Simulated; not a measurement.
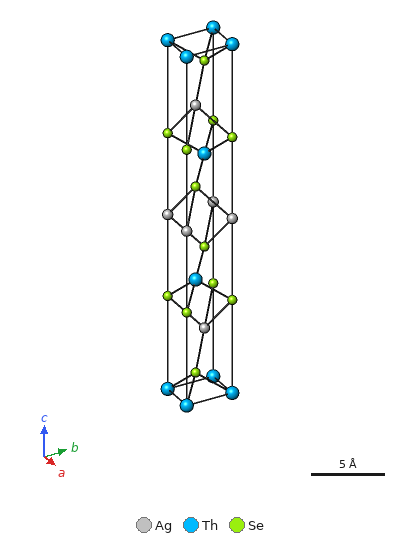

Figure 1. The structure (ball-and-stick view of the cell 3 times as large as that of the calculation, set on its symmetry axes, seen slightly off an axis).

**Single-point calculation of ThAgSe2**

The run: single-point calculation of ThAgSe2 (R-3m, 4 atoms in the cell). Method and program: DFT PBEsol, scalar-relativistic, plane waves, PAW, no spin polarisation.

The structure was built on a prototype by a generator; it need not be a known phase.

## The input
```yaml
crystal:
  lattice:
    - [2.3006246441, 1.3282662575, 8.3521453713]
    - [-2.3006246441, 1.3282662575, 8.3521453713]
    - [0.0, -2.6565325151, 8.3521453713]
  atoms:
    - { symbol: Ag, position: [0.5, 0.5, 0.5] }
    - { symbol: Th, position: [0.0, 0.0, 0.0] }
    - { symbol: Se, position: [0.2667, 0.2667, 0.2667] }
    - { symbol: Se, position: [0.7333, 0.7333, 0.7333] }
basis:
  ecutwfc: 420
  ecutrho_ratio: 4
kpoints:
  mp_grid: { grid: [6, 6, 6] }
hamiltonian:
  xc: pbesol
scf:
  occupations: { method: gaussian, width: 0.05 }
output:
  forces: true
  stress: true
  eigenvalues: true
```

Run on 4 threads of Arm Neoverse V1, 24 GiB of memory available, shared host.

Launched with:
```bash
dft run input.yaml --threads 4 --pin off --max-ram 4096MiB --backend cpu --events-out ev --progress --plain --runs-dir out
```

## What the program printed
```
basis.fft_grid_basis auto: the FFT boxes are laid along the combinations [[1, 0, -1], [0, 1, -1], [0, 0, 1]] of the cell's own vectors, 4.601, 4.601 and 8.764 Å long. The dense box has 32×32×60 points. Along the cell's own vectors, as sized, it would have 60×60×60, 3.52 times as many. Of the 12 symmetry operations that the crystal satisfies within crystal.symmetry.tolerance (time reversal apart; of a slab, those that keep its plane) the dense box along the cell's own vectors carries 12, and the one as laid loses 8 of those. basis.fft_grid_basis: typed keeps the cell's own vectors: state it where this run's energies or levels are differenced outside the engine with another run's, or held beside a run that keeps those vectors.
Engine: dft, aarch64-unknown-linux-gnu
Pseudopotentials: kind: paw
Pseudopotential: Ag, paw, valence charge 19, recommended cutoff 420 eV (normal), Ag.paw
Pseudopotential: Th, paw, valence charge 12, recommended cutoff 420 eV (normal), Th.paw
Pseudopotential: Se, paw, valence charge 16, recommended cutoff 420 eV (normal), Se.paw
Functional definition: PBEsol
  exchange = pbesol_x
  correlation = pbesol_c
Crystal: 4 atoms, lattice volume = 153.137 Å³
Basis set: ecut = 420 eV, 3021 PW (Γ), FFT grids on a1−a3, a2−a3, a3, exchange–correlation on 64×64×120 points (8 copies of the dense FFT grid, shifted against one another)
Bands: 38, of which v1, the nominal top of the filled ones, is band 32 counted from 1 (31 counted from 0)
Symmetry: 12 space group operations
Space group: R-3m (ITA 166), of the structure as read, at distance tolerance 5.4e-5 Å
k-points: 32 of 216
Non-local potential: Ag, projectors of the file, l = 0: 3, l = 1: 2, l = 2: 2, l = 3: 1
Non-local potential: Th, projectors of the file, l = 0: 3, l = 1: 2, l = 2: 2, l = 3: 3
Non-local potential: Se, projectors of the file, l = 0: 2, l = 1: 2, l = 2: 3, l = 3: 1
PAW form: soft (Blöchl's): semilocal exchange-correlation on the pseudo side does not see the compensation charge
PAW frozen core: Ag, regenerated for the run's functional, and the local potential with it (the file was generated under x = pbe(κ = 0.804, μ = 0.2195149727645171), c = pbe(β = 0.06672455060314922))
PAW frozen core: Th, regenerated for the run's functional, and the local potential with it (the file was generated under x = pbe(κ = 0.804, μ = 0.2195149727645171), c = pbe(β = 0.06672455060314922))
PAW frozen core: Se, regenerated for the run's functional, and the local potential with it (the file was generated under x = pbe(κ = 0.804, μ = 0.2195149727645171), c = pbe(β = 0.06672455060314922))
PAW one-centre angular grid: Ag, 590 points (default); XC on 64 Gauss nodes
PAW one-centre angular grid: Th, 590 points (default); XC on 64 Gauss nodes
PAW one-centre angular grid: Se, 590 points (default); XC on 64 Gauss nodes
Initial density: superposition of atomic densities (neutral atoms: chi_scale 0, normalization atom), corrected by the library's trained network
Initial wavefunctions: pseudopotential atomic-orbital guess
Functional: x = pbesol(κ = 0.804, μ = 0.12345679012345678), c = pbesol(β = 0.046)
SCF iter   1: F=—  HF=-31428.360166 eV  |F-HF|=—  |Δ(HF+E_count)|=         —  Δρ=4.34e-3  dr2=5.10e-2  ethr=1.77e-3  ⟨swp⟩=4.1  Hψ=3692  notcnv=0
preconditioner: auto → LDOS  [metal: Δε(μ)=0.034 eV  Ē_g=5.220 eV  σ=0.050 eV  W_gap=0.36  n_scr=30 (ndim 8)  ℏωp=15.6 eV  f_vac=0.102  D(μ)=3.49/eV (n_scr^D=28)  β→1.0]
SCF iter   2: F=—  HF=-31428.357843 eV  |F-HF|=—  |Δ(HF+E_count)|=   2.32e-3  Δρ=4.47e-3  dr2=6.20e-2  ethr=8.10e-5  ⟨swp⟩=2.0  Hψ=2642  notcnv=0  defer=46
SCF iter   3: F=—  HF=-31428.348896 eV  |F-HF|=—  |Δ(HF+E_count)|=   8.95e-3  Δρ=1.71e-3  dr2=6.17e-3  ethr=8.10e-5  ⟨swp⟩=2.1  Hψ=2293  notcnv=0  defer=46
SCF iter   4: F=—  HF=-31428.348498 eV  |F-HF|=—  |Δ(HF+E_count)|=   3.98e-4  Δρ=1.50e-3  dr2=3.59e-3  ethr=9.79e-6  ⟨swp⟩=2.0  Hψ=2184  notcnv=0  defer=46
SCF iter   5: F=—  HF=-31428.347536 eV  |F-HF|=—  |Δ(HF+E_count)|=   9.63e-4  Δρ=2.96e-4  dr2=2.95e-4  ethr=5.69e-6  ⟨swp⟩=2.0  Hψ=2276  notcnv=0  defer=46
SCF iter   6: F=—  HF=-31428.347484 eV  |F-HF|=—  |Δ(HF+E_count)|=   5.17e-5  Δρ=6.61e-5  dr2=1.63e-5  ethr=4.68e-7  ⟨swp⟩=2.4  Hψ=1917  notcnv=0  defer=46
SCF iter   7: F=—  HF=-31428.347488 eV  |F-HF|=—  |Δ(HF+E_count)|=   3.52e-6  Δρ=2.01e-5  dr2=8.83e-7  ethr=2.58e-8  ⟨swp⟩=2.0  Hψ=1556  notcnv=0  defer=46
SCF iter   8: F=-31428.347488 eV  HF=-31428.347488 eV  |F-HF|=4.15e-8  |Δ(HF+E_count)|=   8.15e-8  Δρ=4.57e-6  dr2=8.05e-8  ethr=1.59e-10  ⟨swp⟩=7.4  Hψ=5879  notcnv=0
SCF 1 converged in 8 iterations: F = -31428.347488 eV  dr2 = 8.05e-8
  greatest PAW one-centre occupation: 1.001 electrons in one spin orbital (limit 2), on the Ag atom at site 0 (counted from 0), in its partial waves of l = 0
SCF converged after 8 iterations
Free energy (F): -31428.347488 eV
Harris-Foulkes:  -31428.347488 eV  (|F-HF|=4.15e-8)
Internal energy: -31428.343047 eV  (E = F + TS)
E sigma→0 (E₀):  -31428.345267 eV
Entropy (-TS):   -0.004440 eV (-1.110 meV/atom)
Fermi energy:    6.963161 eV
--- Per-component energies (eV) ---
  E_band       = -1351.825299
  E_kinetic    = 978.760943
  E_local      = -9551.676794  (includes V_loc(G=0)·N_el)
  E_nonlocal   = -938.265499
  E_hartree    = 4393.107803
  E_xc         = -767.180287
  E_vxc        = -596.038944  (∫ρ·V_xc dr)
  E_paw        = -19448.684089  (= ΣΔE_a)
  E_vpaw       = -30.817350  (= ΣTr[D̂ρ^β])
  E_aug_tail   = -0.000919  (compensation charges beyond the density's cutoff)
  E_ewald      = -6096.881175
  E_core_change = 2.476969  (= ΣΔE_core)
  E_smearing   = -0.004440  (= −TS)
  E_closure    = -0.000000  (closes the sum)
  Σ components = -31428.347488   (vs F -31428.347488, Δ=0.00e0)
--- Forces (eV/Å), atoms counted from 1 ---
  atom   1  Ag    -0.00000000     0.00000000    -0.00000000
  atom   2  Th     0.00000000     0.00000000    -0.00000000
  atom   3  Se     0.00000000    -0.00000000     1.16245816
  atom   4  Se    -0.00000000     0.00000000    -1.16245816
  max |Σ_I F_I| component: 4.60e-31 eV/Å
--- Stress (GPa, compression-positive) ---
       -9.610423       0.000000      -0.000000
        0.000000      -9.610423      -0.000000
       -0.000000      -0.000000      -7.028305
  P = ⅓ Tr σ = -8.7497 GPa (-87.497 kbar)
--- Band table (eV; the first three rows and the last of 32) ---
  k-point 0: bands = ["-84.0218", "-47.5714", "-47.5678", "-47.5678", "-41.0024", "-41.0024", "-41.0019", "-41.0019", "-41.0019", "-41.0019", "-40.9948", "-40.9948", "-40.9948", "-40.9948", "-34.2817", "-12.1908", "-11.9220", "-11.9220", "-6.2458", "-5.6910", "2.4748", "3.1926", "3.1926", "3.4251", "3.4790", "3.4790", "3.6848", "3.6848", "4.3886", "4.5765", "4.5765", "5.9253", "7.3933", "7.6353", "7.6353", "7.6901", "7.6901", "7.9258"]
  k-point 1: bands = ["-84.0218", "-47.5714", "-47.5678", "-47.5678", "-41.0024", "-41.0023", "-41.0020", "-41.0019", "-41.0019", "-41.0019", "-40.9948", "-40.9948", "-40.9948", "-40.9947", "-34.2803", "-12.1701", "-11.9955", "-11.9348", "-6.1120", "-5.7533", "2.6921", "3.2338", "3.2534", "3.3732", "3.4401", "3.4804", "3.4946", "3.7098", "3.9289", "4.4996", "4.7110", "6.5080", "7.2054", "7.5245", "7.5826", "7.6828", "7.7306", "7.8539"]
  k-point 2: bands = ["-84.0218", "-47.5714", "-47.5679", "-47.5678", "-41.0023", "-41.0023", "-41.0020", "-41.0020", "-41.0019", "-41.0019", "-40.9948", "-40.9948", "-40.9947", "-40.9947", "-34.2776", "-12.1505", "-12.1114", "-11.9601", "-5.9696", "-5.7531", "2.6955", "3.0840", "3.3329", "3.3407", "3.4304", "3.5020", "3.5780", "3.6895", "3.8939", "4.4747", "4.6281", "6.9889", "7.1019", "7.4528", "7.5301", "7.6398", "7.6869", "7.7521"]
  k-point 31: bands = ["-84.0218", "-47.5714", "-47.5678", "-47.5678", "-41.0024", "-41.0024", "-41.0019", "-41.0019", "-41.0019", "-41.0019", "-40.9948", "-40.9948", "-40.9948", "-40.9948", "-34.2817", "-12.1909", "-11.9220", "-11.9220", "-6.2327", "-5.7068", "2.7993", "3.3856", "3.3935", "3.3935", "3.4020", "3.4020", "3.4828", "3.4828", "3.6436", "4.6695", "4.6695", "6.9293", "7.4212", "7.6116", "7.6386", "7.6386", "7.6796", "7.6796"]
```

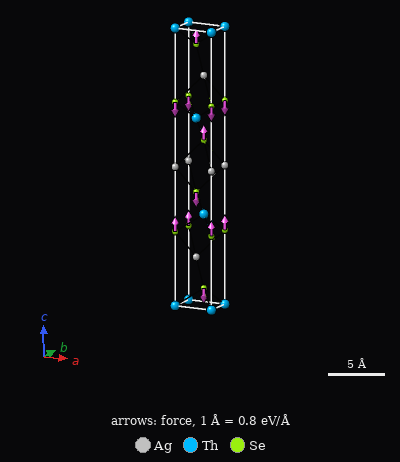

Figure 2. Forces on the atoms as pink arrows (ball-and-stick view of the cell 3 times as large as that of the calculation, set on its symmetry axes, seen slightly off an axis). The largest act on Se3, Se4 (1.16 eV/Å). Atoms are counted from 1 in the order of the input and aren't labelled in the picture. The geometry is not a stationary point of this energy.

## Results in brief

```tsv
quantity	value
outcome	converged
space group (tolerance 0.01 Å)	R-3m (166)
electrons treated	63
free energy	−31428.3475 eV
Fermi energy	6.963 eV
gap on the k-point mesh	none (metallic)
pressure	−8.75 GPa
largest force (length of the vector)	1.162 eV/Å
wall time	3.5 s (CPU time 13 s)
peak memory	0.58 GiB
```

## Remarks

Spin–orbit coupling is left out, which matters for Th. The cell is under a tension of 8.7 GPa at this level, so it is not at its equilibrium volume.
